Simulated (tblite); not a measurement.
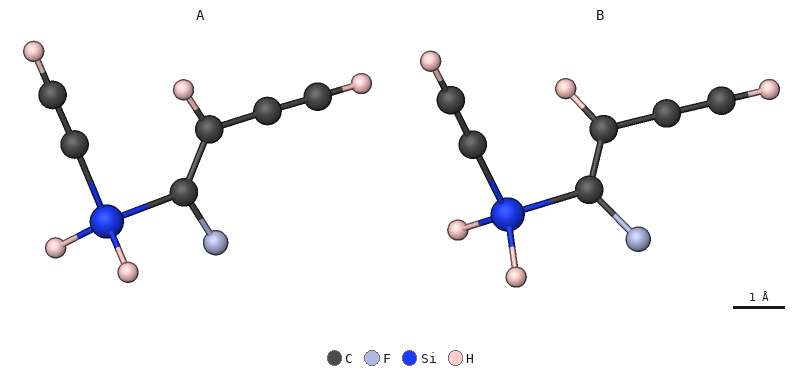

Two geometries of C6H5FSi, drawn at one scale. One is the start of a relaxation, the other its converged end. Style: ball-and-stick. Shown from a free direction.

Method: tblite 0.8.0, GFN2-xTB geometry optimisation, gas phase. 

Question: Which geometry has the lower energy?

Answer: Structure A is the relaxed one. Over 110 geometry steps the energy falls by 2.73 kcal/mol. The atom that moves furthest after the best rigid fit is an H atom (0.93 Å). Largest moves by element: H 0.93 Å, F 0.91 Å, C 0.34 Å, Si 0.16 Å. Near-neighbour distances that change, for instance: C–Si 1.848 → 1.894 Å, C–Si 1.880 → 1.849 Å, H–Si 1.487 → 1.466 Å, C–H 1.069 → 1.053 Å. Among the angles between lasting bonds that change: C–Si–C 111.5° → 105.0°, H–Si–H 107.2° → 112.5°. Groups turn about C–Si by about 40°.

The GFN2-xTB geometry optimisation behind this (13 atoms in its input) took 0.5 s (wall time) on one thread of Intel Xeon 6975P-C, with a peak memory of 0.18 GiB. The host was shared with other jobs, which can slow a run.
